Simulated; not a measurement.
## BaIrO3: single-point calculation (part 1 of 2)

System: BaIrO3 (Pm-3m, 5 atoms in the cell).
Method: DFT, PBE, plane waves, PAW, Ueff = 6 eV on Ir d, spin-polarised.

The structure was built on a prototype by a generator; it need not be a known phase. Figures and captions count atoms from 1; the log counts them from 0 in places.

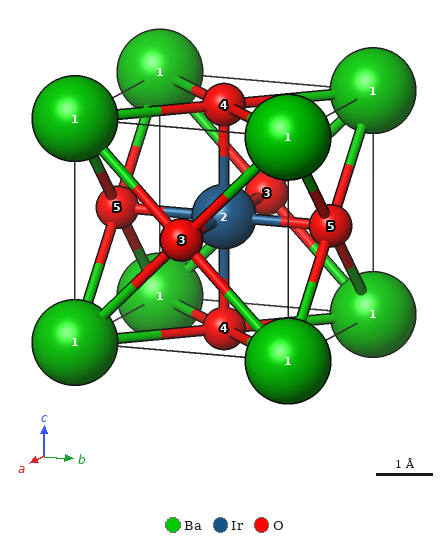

The structure as given in the input (ball-and-stick view of the cell of the calculation, seen slightly off an axis; atoms are numbered from 1 in the order of the input). An atom can appear more than once, as a periodic image.

Input file
```yaml
crystal:
  lattice:
    - [4.1009020423, 0.0, 0.0]
    - [0.0, 4.1009020423, 0.0]
    - [0.0, 0.0, 4.1009020423]
  atoms:
    - { symbol: Ba, position: [0.0, 0.0, 0.0] }
    - { symbol: Ir, position: [0.5, 0.5, 0.5], spin: 1.0 }
    - { symbol: O, position: [0.0, 0.5, 0.5] }
    - { symbol: O, position: [0.5, 0.5, 0.0] }
    - { symbol: O, position: [0.5, 0.0, 0.5] }
basis:
  ecutwfc: "33.1 Ry"
  ecutrho_ratio: 4
  xc_grid: 3
kpoints:
  mp_grid: { grid: [6, 6, 6] }
hamiltonian:
  xc: pbe
  hubbard: { sites: [{ species: Ir, l: d, u_eff: 6.0 }], double_counting: fll }
scf:
  occupations: { method: gaussian, width: 0.05 }
output:
  forces: true
  stress: true
  write_density: true
  write_potential: true
  elf: true
  volumetric_format: npy
magnetization:
  spin_polarized: true
```

Launch command:
```bash
dft run input.yaml --threads 4 --pin off --max-ram 8192MiB --backend cpu --events-out ev --progress --plain --runs-dir out
```

The program's output
```
Ba: projections on atomic orbitals take those of the free atom [Kr 4d10] 5s2 5p6 6s2, of charge +0.00 (hamiltonian.pseudopotentials.projection_atoms); the dataset's partial waves leave at most 9.7e-6 of an orbital's norm unspanned inside its sphere
Ir: projections on atomic orbitals take those of the free atom [Kr 4d10 4f14] 5s2 5p6 5d7 6s2, of charge +0.00 (hamiltonian.pseudopotentials.projection_atoms); the dataset's partial waves leave at most 8.4e-5 of an orbital's norm unspanned inside its sphere
O: projections on atomic orbitals take those of the free atom [He] 2s2 2p4, of charge +0.00 (hamiltonian.pseudopotentials.projection_atoms); the dataset's partial waves leave at most 1.9e-8 of an orbital's norm unspanned inside its sphere
Engine: dft, aarch64-unknown-linux-gnu
Pseudopotentials: kind: paw
Pseudopotential: Ba, paw, valence charge 10, recommended cutoff 420 eV (normal), Ba.paw
Pseudopotential: Ir, paw, valence charge 17, recommended cutoff 420 eV (normal), Ir.paw
Pseudopotential: O, paw, valence charge 6, recommended cutoff 420 eV (normal), O.paw
Functional definition: PBE
  parameter kappa = 0.804
  parameter beta = 0.06672455060314922
  exchange = pbe_x(kappa = kappa, mu = beta*pi^2/3)
  correlation = pbe_c(beta = beta)
Crystal: 5 atoms, lattice volume = 68.967 Å³
Basis set: ecut = 450.3484423711014 eV, 1503 PW (Γ), exchange–correlation on 90×90×90 points (27 copies of the dense FFT grid, shifted against one another)
Bands: 28, of which v1, the nominal top of the filled ones, is band 23 counted from 1 (22 counted from 0)
Symmetry: 48 space group operations
Space group: Pm-3m (ITA 221), of the structure as read, at distance tolerance 4.1e-5 Å
Magnetic group: BNS 221.92 (UNI 1594), of the structure as read, at distance tolerance 4.1e-5 Å
k-points: 20 of 216
Non-local potential: Ba, projectors of the file, l = 0: 3, l = 1: 2, l = 2: 2, l = 3: 2
Non-local potential: Ir, projectors of the file, l = 0: 3, l = 1: 2, l = 2: 2, l = 3: 1
Non-local potential: O, projectors of the file, l = 0: 2, l = 1: 2, l = 2: 1
PAW form: soft (Blöchl's): semilocal exchange-correlation on the pseudo side does not see the compensation charge
PAW one-centre angular grid: Ba, 194 points (default); XC on 64 Gauss nodes
PAW one-centre angular grid: Ir, 590 points (default); XC on 64 Gauss nodes
PAW one-centre angular grid: O, 110 points (default); XC on 64 Gauss nodes
Initial density: superposition of atomic densities (chi_scale 0.1, normalization cell, long waves kept (reshape's long-wave potential 0.00 eV rms))
Starting moments: Σ|m| = 1 μB on 1 of 5 sites
Initial wavefunctions: pseudopotential atomic-orbital guess
Functional: x = pbe(κ = 0.804, μ = 0.2195149727645171), c = pbe(β = 0.06672455060314922)
SCF iter   1: F=—  HF=-19582.478198 eV  |F-HF|=—  |Δ(HF+E_count)|=         —  Δρ=4.23e-2 (↑3.97e-2 ↓4.23e-2)  dr2=3.83e0  dr2_m=1.43e-1  M=1.652 μB ∫|m|=1.698 μB  β_m=1.00  ethr=3.10e-3  ⟨swp⟩=9.0  Hψ=5960  notcnv=0
preconditioner: auto → Kerker (q_TF=auto, 2.541 Å⁻¹)  [metal: Δε(μ)=0.039 eV  Ē_g=11.389 eV  σ=0.050 eV  W_gap=0.38  n_scr=18 (ndim 8)  ℏωp=26.5 eV  f_vac=0.000  D(μ)=3.69/eV (n_scr^D=32)]
spin=Collinear: Kerker preconditioning applied to the charge; magnetization (m = ρ↑ − ρ↓) channel mixes plain (no charge-response kernel on spin).
SCF iter   2: F=—  HF=-19582.600832 eV  |F-HF|=—  |Δ(HF+E_count)|=   1.23e-1  Δρ=2.72e-2 (↑2.72e-2 ↓2.59e-2)  dr2=2.23e0  dr2_m=2.65e-3  M=1.605 μB ∫|m|=1.698 μB  β_m=1.00  ethr=3.10e-3  ⟨swp⟩=3.1  Hψ=2026  notcnv=0  defer=42
preconditioner: auto → Resta (q_TF=auto, 2.541 Å⁻¹)  ε∞=6.2  [insulator: Δε(μ)=0.084 eV  Ē_g=11.619 eV  σ=0.050 eV  W_gap=0.67  n_scr=18 (ndim 8)  ℏωp=26.5 eV  f_vac=0.000  D(μ)=2.06/eV (n_scr^D=18)  ε∞_Penn≈6.2]
spin=Collinear: Resta preconditioning applied to the charge; magnetization (m = ρ↑ − ρ↓) channel mixes plain (no charge-response kernel on spin).
SCF iter   3: F=—  HF=-19582.360824 eV  |F-HF|=—  |Δ(HF+E_count)|=   2.40e-1  Δρ=1.13e-2 (↑1.13e-2 ↓1.05e-2)  dr2=4.66e-1  dr2_m=4.23e-3  M=1.602 μB ∫|m|=1.695 μB  β_m=0.30  ethr=3.10e-3  ⟨swp⟩=3.6  Hψ=2053  notcnv=0  defer=44
SCF iter   4: F=—  HF=-19582.399867 eV  |F-HF|=—  |Δ(HF+E_count)|=   3.90e-2  Δρ=6.87e-3 (↑6.87e-3 ↓6.80e-3)  dr2=8.37e-2  dr2_m=1.03e-2  M=1.585 μB ∫|m|=1.672 μB  β_m=0.30  ethr=1.04e-3  ⟨swp⟩=3.2  Hψ=2291  notcnv=0  defer=44
SCF iter   5: F=—  HF=-19582.498913 eV  |F-HF|=—  |Δ(HF+E_count)|=   9.90e-2  Δρ=6.50e-3 (↑6.50e-3 ↓6.05e-3)  dr2=6.98e-3  dr2_m=2.17e-2  M=1.398 μB ∫|m|=1.499 μB  β_m=0.30  ethr=1.86e-4  ⟨swp⟩=2.9  Hψ=2271  notcnv=0  defer=46
SCF iter   6: F=—  HF=-19582.611304 eV  |F-HF|=—  |Δ(HF+E_count)|=   1.12e-1  Δρ=9.51e-3 (↑9.51e-3 ↓7.72e-3)  dr2=1.16e-2  dr2_m=4.12e-2  M=1.204 μB ∫|m|=1.319 μB  β_m=0.30  ethr=1.55e-5  ⟨swp⟩=2.0  Hψ=1487  notcnv=0  defer=44
SCF iter   7: F=—  HF=-19582.711791 eV  |F-HF|=—  |Δ(HF+E_count)|=   1.00e-1  Δρ=8.18e-3 (↑7.32e-3 ↓8.18e-3)  dr2=4.25e-3  dr2_m=3.60e-2  M=1.157 μB ∫|m|=1.260 μB  β_m=0.30  ethr=1.55e-5  ⟨swp⟩=2.2  Hψ=2245  notcnv=0  defer=42
SCF iter   8: F=—  HF=-19582.779256 eV  |F-HF|=—  |Δ(HF+E_count)|=   6.75e-2  Δρ=6.35e-3 (↑6.35e-3 ↓6.07e-3)  dr2=4.86e-4  dr2_m=2.39e-2  M=1.156 μB ∫|m|=1.242 μB  β_m=0.30  ethr=9.45e-6  ⟨swp⟩=2.2  Hψ=2144  notcnv=0  defer=39
SCF iter   9: F=—  HF=-19582.822542 eV  |F-HF|=—  |Δ(HF+E_count)|=   4.33e-2  Δρ=7.51e-3 (↑7.51e-3 ↓5.65e-3)  dr2=4.89e-3  dr2_m=2.58e-2  M=1.075 μB ∫|m|=1.155 μB  β_m=0.30  ethr=1.08e-6  ⟨swp⟩=2.0  Hψ=1943  notcnv=0  defer=39
SCF iter  10: F=—  HF=-19582.863034 eV  |F-HF|=—  |Δ(HF+E_count)|=   4.05e-2  Δρ=6.88e-3 (↑6.88e-3 ↓6.71e-3)  dr2=2.32e-4  dr2_m=2.91e-2  M=0.988 μB ∫|m|=1.061 μB  β_m=0.30  ethr=1.08e-6  ⟨swp⟩=2.4  Hψ=2221  notcnv=0  defer=41
SCF iter  11: F=—  HF=-19582.898994 eV  |F-HF|=—  |Δ(HF+E_count)|=   3.60e-2  Δρ=6.64e-3 (↑6.64e-3 ↓4.87e-3)  dr2=3.60e-3  dr2_m=1.98e-2  M=0.977 μB ∫|m|=1.036 μB  β_m=0.30  ethr=5.16e-7  ⟨swp⟩=2.3  Hψ=2161  notcnv=0  defer=42
SCF iter  12: F=—  HF=-19582.921311 eV  |F-HF|=—  |Δ(HF+E_count)|=   2.23e-2  Δρ=5.11e-3 (↑4.40e-3 ↓5.11e-3)  dr2=6.53e-4  dr2_m=1.42e-2  M=0.973 μB ∫|m|=1.022 μB  β_m=0.30  ethr=5.16e-7  ⟨swp⟩=2.4  Hψ=2293  notcnv=0  defer=42
SCF iter  13: F=—  HF=-19582.935989 eV  |F-HF|=—  |Δ(HF+E_count)|=   1.47e-2  Δρ=4.50e-3 (↑3.51e-3 ↓4.50e-3)  dr2=1.18e-3  dr2_m=9.88e-3  M=0.971 μB ∫|m|=1.013 μB  β_m=0.30  ethr=5.16e-7  ⟨swp⟩=2.0  Hψ=1877  notcnv=0  defer=42
SCF iter  14: F=—  HF=-19582.945364 eV  |F-HF|=—  |Δ(HF+E_count)|=   9.38e-3  Δρ=3.79e-3 (↑3.79e-3 ↓2.82e-3)  dr2=6.86e-4  dr2_m=6.64e-3  M=0.968 μB ∫|m|=1.004 μB  β_m=0.30  ethr=5.16e-7  ⟨swp⟩=2.0  Hψ=2061  notcnv=0  defer=41
Mixer restart at iter 14: flushing history
spin-set hold released at iteration 14 (site moments contracting): the magnetisation degrees of freedom join the quasi-Newton model from the next iteration; the mixer history was flushed
SCF iter  15: F=—  HF=-19582.951562 eV  |F-HF|=—  |Δ(HF+E_count)|=   6.20e-3  Δρ=3.12e-3 (↑3.12e-3 ↓2.53e-3)  dr2=2.79e-4  dr2_m=4.84e-3  M=0.963 μB ∫|m|=0.995 μB  β_m=0.51  ethr=5.16e-7  ⟨swp⟩=2.0  Hψ=1801  notcnv=0  defer=41
SCF iter  16: F=—  HF=-19582.963545 eV  |F-HF|=—  |Δ(HF+E_count)|=   1.20e-2  Δρ=1.42e-3 (↑1.42e-3 ↓8.69e-4)  dr2=3.34e-4  dr2_m=7.46e-4  M=0.924 μB ∫|m|=0.948 μB  β_m=0.62  ethr=5.16e-7  ⟨swp⟩=2.6  Hψ=2074  notcnv=0  defer=41
SCF iter  17: F=—  HF=-19582.965020 eV  |F-HF|=—  |Δ(HF+E_count)|=   1.48e-3  Δρ=5.95e-4 (↑5.95e-4 ↓5.61e-4)  dr2=7.25e-5  dr2_m=1.99e-4  M=0.889 μB ∫|m|=0.912 μB  β_m=0.81  ethr=5.16e-7  ⟨swp⟩=2.0  Hψ=2142  notcnv=0  defer=41
SCF iter  18: F=—  HF=-19582.965300 eV  |F-HF|=—  |Δ(HF+E_count)|=   2.80e-4  Δρ=4.39e-4 (↑4.27e-4 ↓4.39e-4)  dr2=5.31e-6  dr2_m=1.17e-4  M=0.867 μB ∫|m|=0.889 μB  β_m=0.90  ethr=1.61e-7  ⟨swp⟩=2.0  Hψ=1830  notcnv=0  defer=42
SCF iter  19: F=—  HF=-19582.965459 eV  |F-HF|=—  |Δ(HF+E_count)|=   1.59e-4  Δρ=3.37e-4 (↑3.37e-4 ↓2.89e-4)  dr2=2.93e-6  dr2_m=6.14e-5  M=0.845 μB ∫|m|=0.866 μB  β_m=0.95  ethr=1.18e-8  ⟨swp⟩=2.9  Hψ=2441  notcnv=0  defer=42
SCF iter  20: F=—  HF=-19582.965607 eV  |F-HF|=—  |Δ(HF+E_count)|=   1.48e-4  Δρ=9.96e-5 (↑6.25e-5 ↓9.96e-5)  dr2=1.39e-6  dr2_m=3.88e-6  M=0.809 μB ∫|m|=0.828 μB  β_m=0.94  ethr=6.51e-9  ⟨swp⟩=3.0  Hψ=2550  notcnv=0  defer=41
SCF iter  21: F=—  HF=-19582.965617 eV  |F-HF|=—  |Δ(HF+E_count)|=   1.01e-5  Δρ=1.29e-5 (↑1.29e-5 ↓8.75e-6)  dr2=1.48e-7  dr2_m=4.24e-8  M=0.798 μB ∫|m|=0.817 μB  β_m=0.97  ethr=3.09e-9  ⟨swp⟩=2.8  Hψ=2161  notcnv=0  defer=41
iter 22 did not close the SCF: its close was put off for a magnetic moment that had not settled (scf_convergence_deferred on its scf_iter line)
SCF iter  22: F=-19582.965617 eV  HF=-19582.965617 eV  |F-HF|=2.99e-9  |Δ(HF+E_count)|=   1.05e-7  Δρ=3.75e-6 (↑3.68e-6 ↓3.75e-6)  dr2=9.00e-9  dr2_m=7.12e-9  M=0.797 μB ∫|m|=0.817 μB  β_m=0.98  ethr=2.22e-10  ⟨swp⟩=15.2  Hψ=9045  notcnv=0
SCF iter  23: F=-19582.965617 eV  HF=-19582.965617 eV  |F-HF|=1.09e-10  |Δ(HF+E_count)|=   2.40e-8  Δρ=3.21e-7 (↑2.66e-7 ↓3.21e-7)  dr2=1.77e-10  dr2_m=1.88e-11  M=0.797 μB ∫|m|=0.816 μB  ethr=2.00e-11  ⟨swp⟩=5.1  Hψ=6620  notcnv=0
SCF 1 converged in 23 iterations: F = -19582.965617 eV  dr2 = 1.77e-10
  greatest PAW one-centre occupation: 1.000 electrons in one spin orbital (limit 2), on the Ir atom at site 1 (counted from 0), in its partial waves of l = 0
Symmetry: 12 space group operations
k-points: 32 of 216
Initial density: read from a saved state, or passed on in memory by an earlier SCF of this step, an earlier step, the calling program or the single point that the run made first
Starting moments: Σ|m| = 1 μB on 1 of 5 sites; this step starts from the density that it was given
Initial wavefunctions: those read from a saved state, or passed on in memory by an earlier step or the calling program
iter 1 solved again at ethr=1.00e-12 eV; its pass at ethr=2.22e-6 eV (dr2=1.77e-10 eV) is discarded
```

Run time: the run behind this (5 atoms in its input) took 20 s of wall time on 4 threads of Arm Neoverse V2, with a peak memory of 0.77 GiB. The host was shared with other jobs. The program was a development build.
